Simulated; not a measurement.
**AlClO: density, localisation and related maps**

The calculation's input:

```
crystal:
  periodic: [false, false, false]
  atoms:
    - {symbol: O, position_ang: [0.109491, 1.726089, 0.250583]}
    - {symbol: Al, position_ang: [0.009737, 0.153532, 0.022293]}
    - {symbol: Cl, position_ang: [-0.119238, -1.879631, -0.272866]}
basis:
  gaussian: {orbitals: def2-TZVPP}
hamiltonian: {xc: pbe0, dispersion: d4}
output: {orbitals: {seedname: orbitals}}
```

Run with:

```sh
dft run in.yaml --threads 4 --pin off --events-out ev --progress --plain --max-ram 10444MiB
```

Geometry: PBE0-D4/def2-TZVP.

The calculation used an electronic-structure code, RKS PBE0-D4/def2-TZVPP.

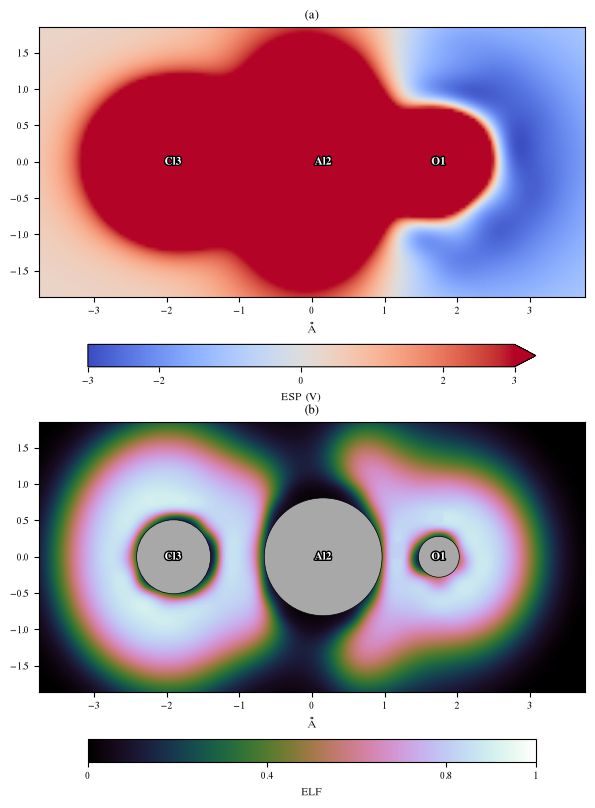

Figure 1. (a) electrostatic potential; (b) ELF on a plane that holds the molecular axis. Grey discs cover the atomic cores in the ELF map.

Describe what can be read from this map.

The plane passes through O, Al and Cl nuclei. Al–O (1.59 Å): the ELF peaks at about 0.80 in the valence shell of O, 0.6 Å from its nucleus, and is about 0.30 at the midpoint. Al–Cl (2.06 Å): the ELF peaks at about 0.85 in the valence shell of Cl, 0.9 Å from its nucleus, and is about 0.75 at the midpoint. The ELF also peaks beside Cl3 and O1, away from the bonds: lone-pair regions. In this plane, outside the dense part of the molecule, the potential is most negative (−3.0 V) near O1.

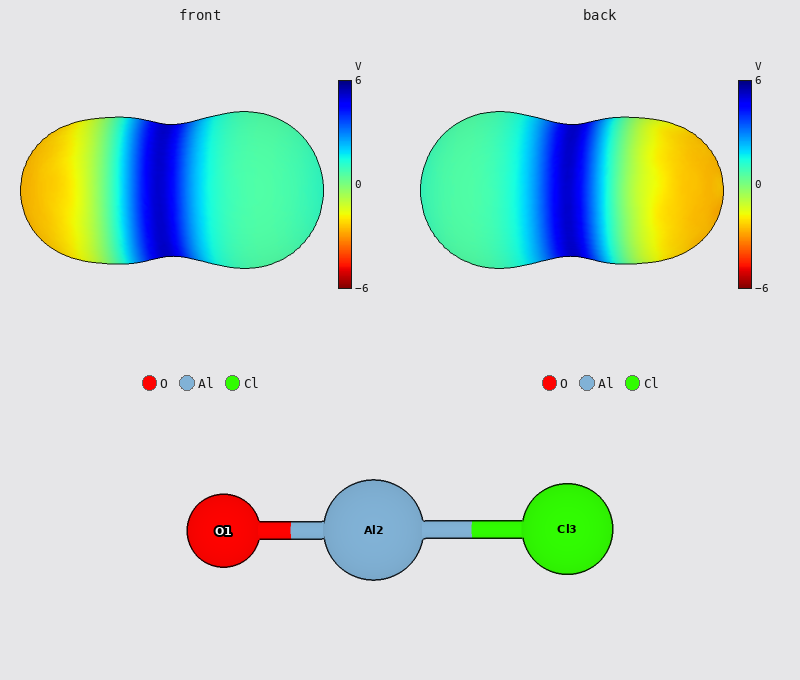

Figure 2. The electrostatic potential painted on the density surface at 0.004 e/bohr³, seen from the front and from behind; the colour scale runs from red (negative) to blue (positive). The bare structure is drawn below in the same view.

Where is the surface potential most negative and most positive?

The most negative region (about −2.6 V) lies over O1, the most positive (about +5.2 V) over Al2. Cl3 shows a σ-hole: about +1.1 V at the tip opposite its bond, against about +0.7 V on its flanks. O1 is a likely acceptor of a hydrogen bond.

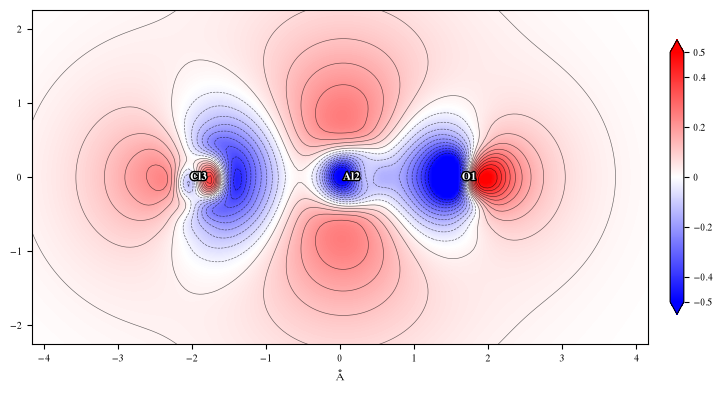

Figure 3. One frontier orbital on a plane that holds the molecular axis (values in Å⁻³ᐟ²; the overall sign is arbitrary).

Which orbital is it: HOMO or LUMO?

The LUMO, at −2.60 eV. By Hirshfeld shares it lies mainly on Al2 (about 65 %), Cl3 (about 20 %) and O1 (about 15 %); it is of σ type.

Cost: the PBE0-D4/def2-TZVPP single point behind this (3 atoms in its input) needed 0.5 s of wall time on 4 threads of Arm Neoverse V2. The host was shared with other jobs. The program was a development build.
